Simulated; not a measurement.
# zigzag WS2 nanoribbon (N = 3, bare edges): bands by functional and under strain, part 4 of 5

Aim: is the zigzag WS2 nanoribbon (N = 3, bare edges) a metal or a semiconductor?

DFT PBE, plane waves, PAW; relaxation of a wire's period (the session's first sound run).

So far. Step 7 (Another level of theory, level PBE, no spin, cutoff 420 …): Bands cross the Fermi level, as under PBE at the relaxed period. Step 8 (With spin-orbit coupling): Bands cross the Fermi level, as under PBE at the relaxed period, with an absolute moment of 0.95 μB a cell.

## 9. At a strained period, period over the relaxed period 1.06, k-mesh 1×1×19

This step: DFT PBE, plane waves, PAW; relaxation at a fixed period.

The period is set to 1.06 times the relaxed one and the atoms relax within it: strain changes bond lengths and angles, which shifts the bands against each other. Against the first PBE run of this kind, the mesh along the wire has 19 points against 26.

The cell differs from the one that the last finished run ended in (c 3.116 → 3.303 Å).

Input file input.yaml:

```yaml
crystal:
  lattice:
    - [13.426, 0.0, 0.0]
    - [0.0, 10.14, 0.0]
    - [0.0, 0.0, 3.3031479341]
  atoms:
    - { symbol: W, position: [0.278212315, 0.5, 0.0], spin: 0.29 }
    - { symbol: S, position: [0.53283056, 0.653020747, 0.0] }
    - { symbol: S, position: [0.53283056, 0.346979253, 0.0] }
    - { symbol: W, position: [0.67343866, 0.5, 0.0] }
    - { symbol: S, position: [0.319134309, 0.667635569, 0.5] }
    - { symbol: S, position: [0.319134309, 0.332364431, 0.5] }
    - { symbol: W, position: [0.458606211, 0.5, 0.5], spin: 0.05 }
    - { symbol: S, position: [0.744171569, 0.651140796, 0.5] }
    - { symbol: S, position: [0.744171569, 0.348859204, 0.5] }
magnetization:
  spin_polarized: true
kpoints:
  mp_grid: { grid: [1, 1, 19] }
  band_path: { path: ["Γ", Z], npoints: 50 }
scf:
  occupations: { method: fermi_dirac, width: 0.05 }
hamiltonian:
  xc: pbe
relax:
  max_steps: 40
  f_tol: 0.02
output:
  stress: true
```

On the command line:

```bash
> dft run input.yaml --threads 8 --pin off --max-ram 16384MiB --backend cpu --events-out ev --progress --plain --runs-dir out
```

Numbers of over 12 decimals in the logs are rounded to 6 here.

Log:

```text
Warning: output.stress: scf.convergence.dr2_threshold = 1e-7 eV (the SCF's general default) is looser than the 9e-10 eV advised for a printed stress (1e-10 eV for each atom of the cell: 9). What an SCF threshold leaves in a stress goes as its square root, and in the free energy as the threshold itself, and one threshold admits the most on a small cell: [figures from the program's tests cut] Every solve of this run an [...]
[...]
Crystal: 9 atoms, lattice volume = 449.689 Å³
Basis set: ecut = 420 eV, 8831 PW (Γ), exchange–correlation on 180×144×48 points (8 copies of the dense FFT grid, shifted against one another)
Bands: 49, of which v1, the nominal top of the filled ones, is band 39 counted from 1 (38 counted from 0)
Symmetry: 4 space group operations
[...]
k-points: 10 of 19
[...]
Starting moments: Σ|m| = 0.34 μB on 2 of 9 sites
[...]
SCF iter   1: F=—  HF=-36571.840486 eV  |F-HF|=—  |Δ(HF+E_count)|=         —  Δρ=1.71e-2 (↑1.70e-2 ↓1.71e-2)  dr2=1.13e1  dr2_m=4.99e-3  M=0.221 μB ∫|m|=0.275 μB  β_m=0.30  ethr=3.10e-3  ⟨swp⟩=9.2  Hψ=4496  notcnv=0
[...]
SCF iter  19: F=-36569.314983 eV  HF=-36569.314983 eV  |F-HF|=4.52e-7  |Δ(HF+E_count)|=   8.48e-8  Δρ=4.14e-6 (↑3.12e-6 ↓4.14e-6)  dr2=5.18e-7  dr2_m=3.14e-8  M=0.604 μB ∫|m|=1.246 μB  ethr=1.95e-10  ⟨swp⟩=1.0  Hψ=2596  notcnv=0
at 2 of the mixer's solves, the last at iteration 12, it left a direction of its history that read negative out of its fit and stepped the other way along it
SCF 1 converged in 19 iterations: F = -36569.314983 eV  dr2 = 5.18e-7
[...]
relax step   1: F+E_penalty+E_count = -36569.31498270 eV  Δ(F+E_penalty+E_count) = +0.000e0 eV  max|allowed force component| = 1.010e0 eV/Å  Δτ_max = 0.0000 Å  (19 SCF iters, dr2 threshold 1.00e-5 eV, accepted)
[...]
SCF iter   8: F=-36569.369828 eV  HF=-36569.369831 eV  |F-HF|=2.79e-6  |Δ(HF+E_count)|=   3.51e-7  Δρ=9.66e-6 (↑9.66e-6 ↓6.96e-6)  dr2=3.59e-6  dr2_m=1.32e-7  M=0.420 μB ∫|m|=1.113 μB  ethr=2.08e-8  ⟨swp⟩=2.0  Hψ=2784  notcnv=0
SCF 2 converged in 8 iterations: F = -36569.369828 eV  dr2 = 3.59e-6
relax step   2: F+E_penalty+E_count = -36569.36982794 eV  Δ(F+E_penalty+E_count) = -5.485e-2 eV  max|allowed force component| = 7.139e-1 eV/Å  Δτ_max = 0.1937 Å  (8 SCF iters, dr2 threshold 6.38e-5 eV, accepted)
SCF iter   1: F=—  HF=-36569.441877 eV  |F-HF|=—  |Δ(HF+E_count)|=         —  Δρ=2.47e-3 (↑1.93e-3 ↓2.47e-3)  dr2=1.06e-1  dr2_m=4.62e-3  M=0.529 μB ∫|m|=1.120 μB  β_m=0.30  ethr=1.55e-3  ⟨swp⟩=4.2  Hψ=2356  notcnv=0  defer=33
[...]
SCF iter   8: F=-36569.441012 eV  HF=-36569.441012 eV  |F-HF|=5.29e-7  |Δ(HF+E_count)|=   1.19e-7  Δρ=3.51e-6 (↑2.97e-6 ↓3.51e-6)  dr2=6.08e-7  dr2_m=1.14e-8  M=0.536 μB ∫|m|=1.153 μB  ethr=3.94e-9  ⟨swp⟩=1.5  Hψ=2632  notcnv=0
SCF 3 converged in 8 iterations: F = -36569.441012 eV  dr2 = 6.08e-7
relax step   3: F+E_penalty+E_count = -36569.44101156 eV  Δ(F+E_penalty+E_count) = -7.118e-2 eV  max|allowed force component| = 9.663e-2 eV/Å  Δτ_max = 0.0919 Å  (8 SCF iters, dr2 threshold 3.18e-5 eV, accepted)
[...]
relax step   4: F+E_penalty+E_count = -36569.44215048 eV  Δ(F+E_penalty+E_count) = -1.139e-3 eV  max|allowed force component| = 7.648e-2 eV/Å  Δτ_max = 0.0112 Å  (7 SCF iters, dr2 threshold 5.84e-7 eV, accepted)
SCF iter   1: F=—  HF=-36569.442267 eV  |F-HF|=—  |Δ(HF+E_count)|=         —  Δρ=7.25e-5 (↑7.25e-5 ↓7.08e-5)  dr2=9.08e-5  dr2_m=4.97e-6  M=0.553 μB ∫|m|=1.161 μB  β_m=0.65  ethr=6.78e-7  ⟨swp⟩=2.6  Hψ=1921  notcnv=0  defer=32
[...]
SCF iter   8: F=-36569.442375 eV  HF=-36569.442375 eV  |F-HF|=7.28e-10  |Δ(HF+E_count)|=  1.82e-10  Δρ=2.37e-7 (↑2.37e-7 ↓1.12e-7)  dr2=1.10e-9  dr2_m=8.12e-11  M=0.553 μB ∫|m|=1.159 μB  ethr=9.78e-12  ⟨swp⟩=1.8  Hψ=2662  notcnv=0
SCF 5 converged in 8 iterations: F = -36569.442375 eV  dr2 = 1.10e-9
relax step   5: F+E_penalty+E_count = -36569.44237521 eV  Δ(F+E_penalty+E_count) = -2.247e-4 eV  max|allowed force component| = 5.871e-3 eV/Å  Δτ_max = 0.0032 Å  (8 SCF iters, accepted)
[...]
the band table was solved once a step of the walk had ended and its energy, with any forces and stress, was formed, with the checks that follow a solve (4712 applications of the Hamiltonian). They found nothing against the state; the energy, forces and stress were not computed again (output.eigenvalues in the input reference)
[...]
SCF converged after 8 iterations
Magnetization: 0.5534 μB (39.2767 up, 38.7233 down)
Absolute magnetization: 1.1600 μB (∫|ρ↑−ρ↓|, with the PAW one-centre terms)
[...]
Per-site moments (μB) at R_I (Å): [(0.358146, 0.987458), (0.0030365, 0.997617), (0.0030365, 0.997617), (0.021577, 0.995240), (0.000197763, 0.987458), (0.000197763, 0.987458), (0.038859, 1.013100), (-0.087645, 0.995240), (-0.087645, 0.995240)]
Free energy (F): -36569.442375 eV
[...]
Internal energy: -36569.396274 eV  (E = F + TS)
E sigma→0 (E₀):  -36569.419324 eV
Entropy (-TS):   -0.046102 eV (-5.122 meV/atom)
Fermi energy:    0.692733 eV
[...]
--- Forces (eV/Å), atoms counted from 1 ---
  atom   1  W      0.00287654     0.00000000     0.00000000
  atom   2  S      0.00217139     0.00143215     0.00000000
  atom   3  S      0.00217139    -0.00143215     0.00000000
  atom   4  W     -0.00554102     0.00000000     0.00000000
  atom   5  S      0.00161098     0.00324647     0.00000000
  atom   6  S      0.00161098    -0.00324647     0.00000000
  atom   7  W     -0.00587261     0.00000000     0.00000000
  atom   8  S      0.00047780     0.00359299     0.00000000
  atom   9  S      0.00047780    -0.00359299     0.00000000
  max |Σ_I F_I| component: 1.67e-5 eV/Å
--- Stress (GPa, compression-positive) ---
       -0.065725       0.000000       0.000000
        0.000000       0.056243       0.000000
        0.000000       0.000000      -3.759857
  P = ⅓ Tr σ = -1.2564 GPa (-12.564 kbar)
--- Band table (eV; the first three rows and the last of 20) ---
  k-point 0 ↑: bands = [... 35 lower, -0.6541, -0.1928, 0.1660, 0.5691, 0.6719, 1.0065, 1.0190, 2.6932, ... 6 higher]
  k-point 1 ↑: bands = [... 35 lower, -0.6155, -0.2307, 0.1600, 0.5644, 0.6072, 0.9841, 1.1447, 2.6701, ... 6 higher]
  k-point 2 ↑: bands = [... 35 lower, -0.5631, -0.2841, 0.1387, 0.5413, 0.5900, 0.9368, 1.3477, 2.6235, ... 6 higher]
  k-point 9 ↓: bands = [... 35 lower, -1.0071, -0.0755, 0.5258, 0.8906, 1.0121, 1.2960, 2.1139, 2.7747, ... 6 higher]
--- Relaxed structure (5 steps of the walk, 5 accepted, 0 SCFs on fresh bases) ---
  F+E_penalty+E_count = -36569.44237521 eV   max|allowed force component| = 5.871e-3 eV/Å
  atoms:
    - { symbol: W, position: [0.286233, 0.5, 0.0] }
    - { symbol: S, position: [0.532412, 0.650731, 0.0] }
    - { symbol: S, position: [0.532412, 0.349269, 0.0] }
    - { symbol: W, position: [0.672013, 0.5, 0.0] }
    - { symbol: S, position: [0.320046, 0.664924, 0.500000] }
    - { symbol: S, position: [0.320046, 0.335076, 0.500000] }
    - { symbol: W, position: [0.459123, 0.5, 0.500000] }
    - { symbol: S, position: [0.740122, 0.648167, 0.500000] }
    - { symbol: S, position: [0.740122, 0.351833, 0.500000] }
```

Run time: 42 s. Hardware: 8 threads of Intel Xeon Platinum 8488C (Sapphire Rapids), shared host; peak memory 2 GiB.

Step by step:

```tsv
step	energy less that of the first step (eV)	largest force component (eV/Å)
1	0.0000	1.0104
2	-0.0548	0.7139
3	-0.1260	0.0966
4	-0.1272	0.0765
5	-0.1274	0.0059
```

The run keeps the 4 symmetry operations that it works with, so distortions that break them were not tested.

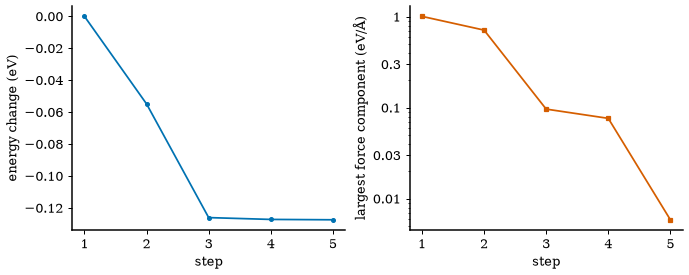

Energy and largest force along the relaxation.

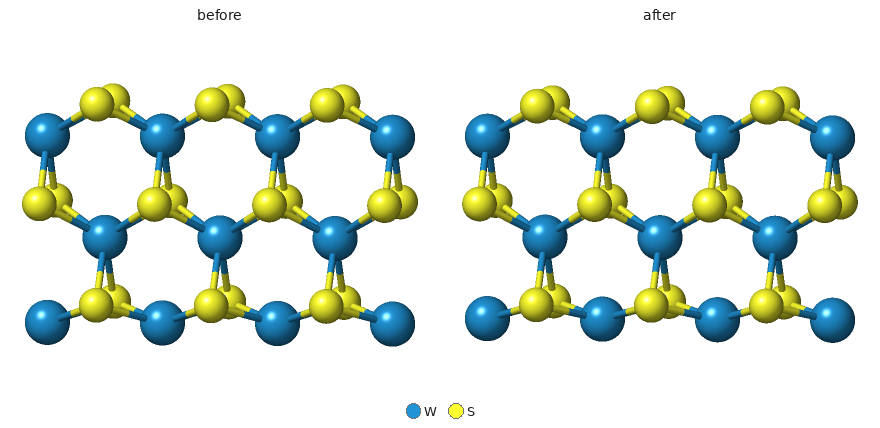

The structure before and after the relaxation, drawn at the same scale.

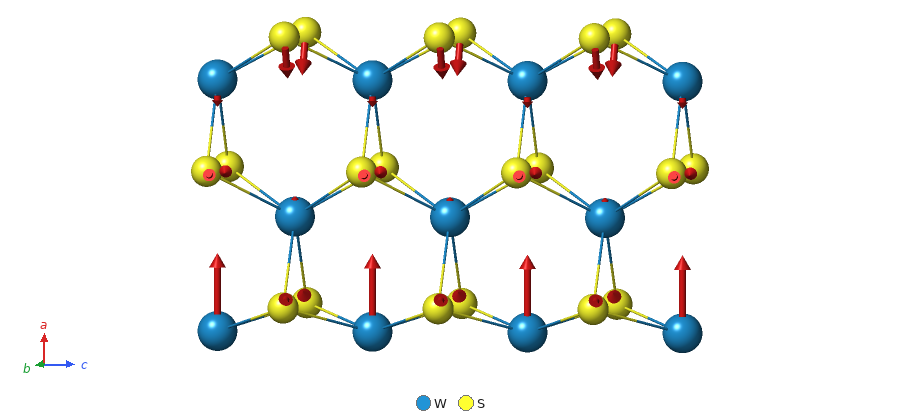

Displacements in the relaxation, exaggerated; the longest in the cell stands for 0.11 Å. 1×1×3 cells are drawn. Some periodic images of atoms are drawn too.

The atoms that moved most (Å):

```tsv
atom	dx	dy	dz	length
W1	0.108	0.000	0.000	0.108
S8	-0.054	-0.030	0.000	0.062
S9	-0.054	0.030	0.000	0.062
S5	0.012	-0.027	0.000	0.030
S6	0.012	0.027	0.000	0.030
S3	-0.006	0.023	0.000	0.024
S2	-0.006	-0.023	0.000	0.024
W4	-0.019	0.000	0.000	0.019
```

The relaxed structure:

```xyz
9
Lattice="13.4260 0.0000 0.0000 0.0000 10.1400 0.0000 0.0000 0.0000 3.3031" Properties=species:S:1:pos:R:3
W     3.8430    5.0700    0.0000
S     7.1482    6.5984    0.0000
S     7.1482    3.5416    0.0000
W     9.0224    5.0700    0.0000
S     4.2969    6.7423    1.6516
S     4.2969    3.3977    1.6516
W     6.1642    5.0700    1.6516
S     9.9369    6.5724    1.6516
S     9.9369    3.5676    1.6516
```

This step gave:

- energy at zero smearing: -36569.4193 eV
- total moment: 0.5534 μB
- absolute moment: 1.160 μB

The electronic bands at the labelled points (eV, zero at the Fermi level):

```tsv
point	up 38	up 39	up 40	up 41	down 38	down 39	down 40	down 41
Γ	-0.53	-0.12	-0.02	0.31	-0.46	-0.30	0.27	0.49
Z	-0.55	0.08	0.29	0.47	-0.16	0.19	0.33	0.58
```

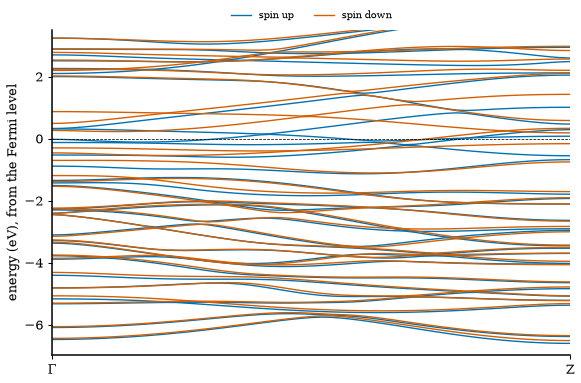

Electronic bands along the path; the two colours are the two spins.

Site moment by atom:

```tsv
atom	site moment (μB)
W1	0.358
S2	0.003
S3	0.003
W4	0.022
S5	0.000
S6	0.000
W7	0.039
S8	-0.088
S9	-0.088
```

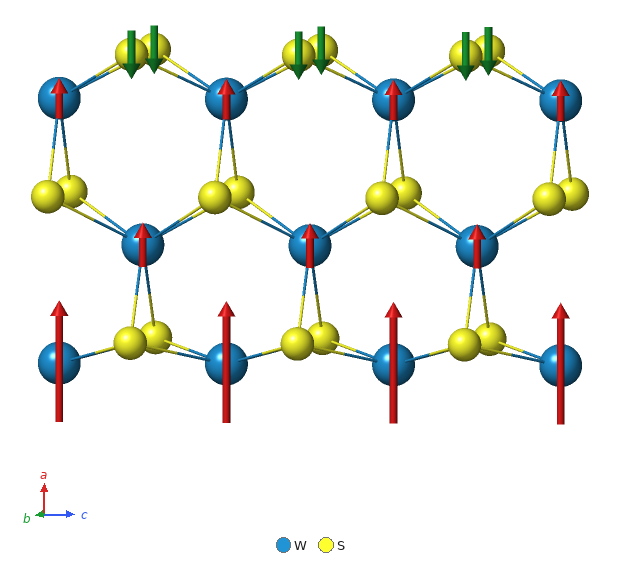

Site moment as arrows, the longest 0.358 μB. Up and down stand for the sign. Arrows give size and sign along the axis of quantisation, drawn up and down the page. Each arrow also spans its atom, so small moments look longer than they are. The two directions have two colours. 1×1×3 cells are drawn. Some periodic images of atoms are drawn too.

Bands cross the Fermi level, as under PBE at the relaxed period, with an absolute moment of 1.16 μB a cell.

## 10. Strain along the wire, period over the relaxed period 1.1, k-mesh 1×1×18

The period is set to 1.1 times the relaxed one and the atoms relax within it: strain changes bond lengths and angles, which shifts the bands against each other. Against the first PBE run of this kind, the mesh along the wire has 18 points against 26.

The cell differs from the one that the last finished run ended in (c 3.303 → 3.428 Å).

Edit input.yaml of step 9 so:

```diff
@@ -4,3 +4,3 @@
     - [0.0, 10.14, 0.0]
-    - [0.0, 0.0, 3.3031479341]
+    - [0.0, 0.0, 3.4277950259]
   atoms:
@@ -18,3 +18,3 @@
 kpoints:
-  mp_grid: { grid: [1, 1, 19] }
+  mp_grid: { grid: [1, 1, 18] }
   band_path: { path: ["Γ", Z], npoints: 50 }
```

Log:

```text
[...]
Crystal: 9 atoms, lattice volume = 466.659 Å³
Basis set: ecut = 420 eV, 9119 PW (Γ), exchange–correlation on 180×144×48 points (8 copies of the dense FFT grid, shifted against one another)
Bands: 49, of which v1, the nominal top of the filled ones, is band 39 counted from 1 (38 counted from 0)
[...]
- { symbol: S, position: [0.532915, 0.650851, 0.0] }
    - { symbol: S, position: [0.532915, 0.349149, 0.0] }
    - { symbol: W, position: [0.670303, 0.5, 0.0] }
    - { symbol: S, position: [0.316000, 0.665938, 0.5] }
    - { symbol: S, position: [0.316000, 0.334062, 0.5] }
    - { symbol: W, position: [0.458782, 0.5, 0.5] }
    - { symbol: S, position: [0.735974, 0.645509, 0.5] }
    - { symbol: S, position: [0.735974, 0.354491, 0.5] }
[key lines of the parts left out:]
SCF converged after 5 iterations
Magnetization: -0.2777 μB (38.8611 up, 39.1389 down)
Free energy (F): -36569.051421 eV
Fermi energy:    0.433501 eV
P = ⅓ Tr σ = -1.3119 GPa (-13.119 kbar)
```

Wall time 54 s (8 threads); peak memory 2.1 GiB.

Step by step:

```tsv
step	energy less that of the first step (eV)	largest force component (eV/Å)
1	0.0000	1.6040
2	-0.3237	0.5750
3	-0.3432	0.3372
4	-0.3790	0.2710
5	-0.4010	0.4271
6	-0.4301	0.2250
7	-0.4336	0.0195
8	-0.4336	0.0195
```

Forces are held to the 4 operations that the run works with; a distortion that breaks them can't arise in this run.

The atoms that moved most (Å):

```tsv
atom	dx	dy	dz	length
W1	0.342	0.000	0.000	0.342
S8	-0.110	-0.057	0.000	0.124
S9	-0.110	0.057	0.000	0.124
S5	-0.042	-0.017	0.000	0.045
S6	-0.042	0.017	0.000	0.045
W4	-0.042	0.000	0.000	0.042
S3	0.001	0.022	0.000	0.022
S2	0.001	-0.022	0.000	0.022
```

Final coordinates:

```xyz
9
Lattice="13.4260 0.0000 0.0000 0.0000 10.1400 0.0000 0.0000 0.0000 3.4278" Properties=species:S:1:pos:R:3
W     4.0770    5.0700    0.0000
S     7.1549    6.5996    0.0000
S     7.1549    3.5404    0.0000
W     8.9995    5.0700    0.0000
S     4.2426    6.7526    1.7139
S     4.2426    3.3874    1.7139
W     6.1596    5.0700    1.7139
S     9.8812    6.5455    1.7139
S     9.8812    3.5945    1.7139
```

This step gave:

```yaml
energy_at_zero_smearing: -36569.0294 eV
total_moment: -0.2777 μB
absolute_moment: 0.4131 μB
```

Electronic bands along the path, in eV, zero at the Fermi level:

```tsv
point	up 38	up 39	up 40	up 41	down 38	down 39	down 40	down 41
Γ	-0.52	-0.12	-0.01	0.29	-0.52	-0.25	-0.12	0.29
Z	-0.38	0.04	0.23	0.56	-0.36	-0.25	0.26	0.54
```

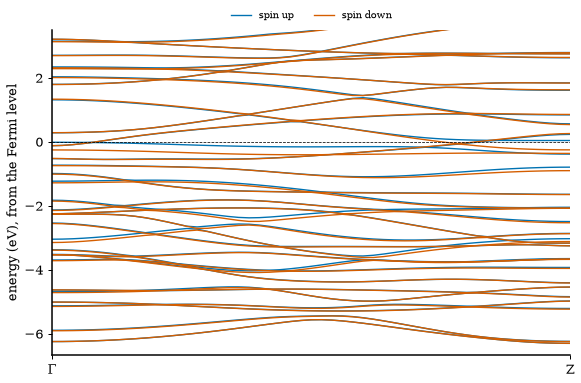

Electronic bands along the path; the two colours are the two spins.

Bands cross the Fermi level, as under PBE at the relaxed period, with an absolute moment of 0.41 μB a cell.

(Continued in part 5 of 5.)

[Logs are printed without paths, hosts, clocks, repeated set-up lines and the standing remarks that a program may print on its own settings, such as how far it seeks lower states.]

[Hosts, paths, dates, database ids (printed as entryN), source tags and the programs' standing remarks are cut or masked in the printed files.]
